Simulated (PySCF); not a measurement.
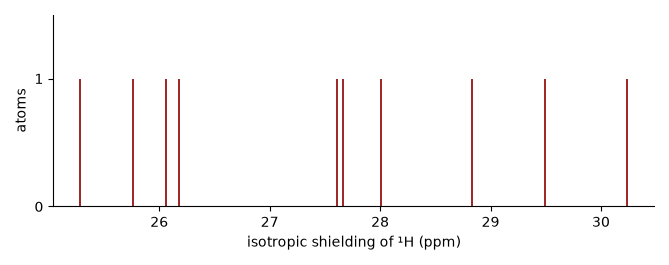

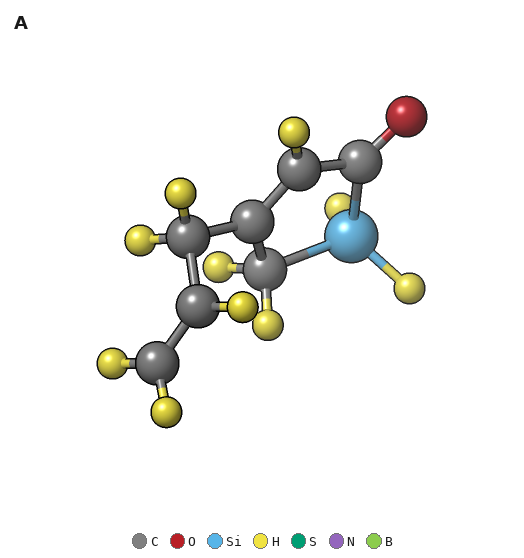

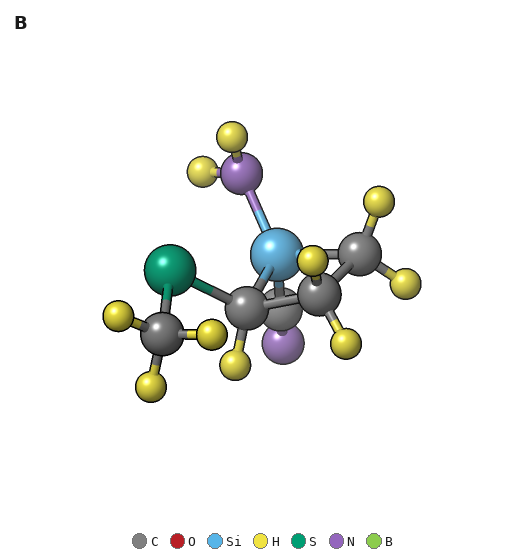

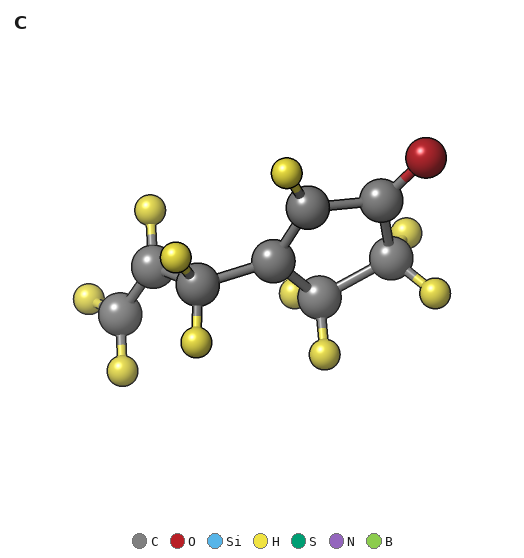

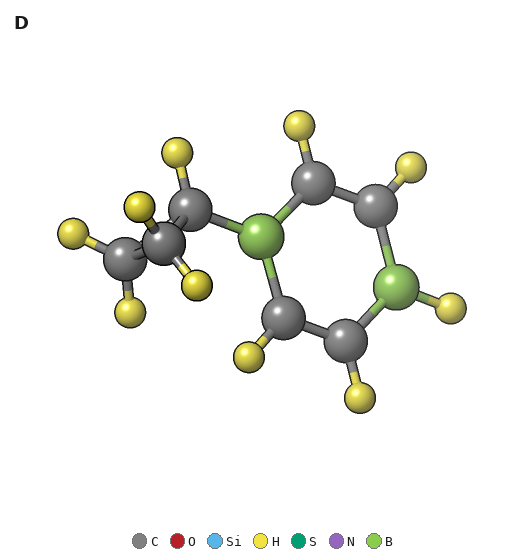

The sticks are computed shieldings of one of the molecules, for one fixed geometry (GFN2-xTB) with near-equal lines merged to their mean. Low shielding means a high chemical shift. Method: GIAO PBE0/pcSseg-1 NMR shielding, non-relativistic, gas phase (PySCF 2.14.0).

### Which molecule gives this pattern?

A, `C=CCC1=CC(=O)[SiH2]C1`. Its 10 H atoms give lines at 25.29, 25.77, 26.06, 26.18, 27.61, 27.67, 28.01, 28.83, 29.49, 30.24 ppm.

The geometry is semi-empirical. Around Si such bond lengths and angles can be off by a tenth of an ångström or more and by several degrees, and values that hang on the shape move with them.

Run times: 4 timed runs behind this (PBE0/pcSseg-1 NMR shielding; inputs of 19 atoms) took 28 to 52 s of wall time each, on one thread of Intel Xeon 6975P-C or Intel Xeon Platinum 8375C. The hosts were shared, so the times are rough.
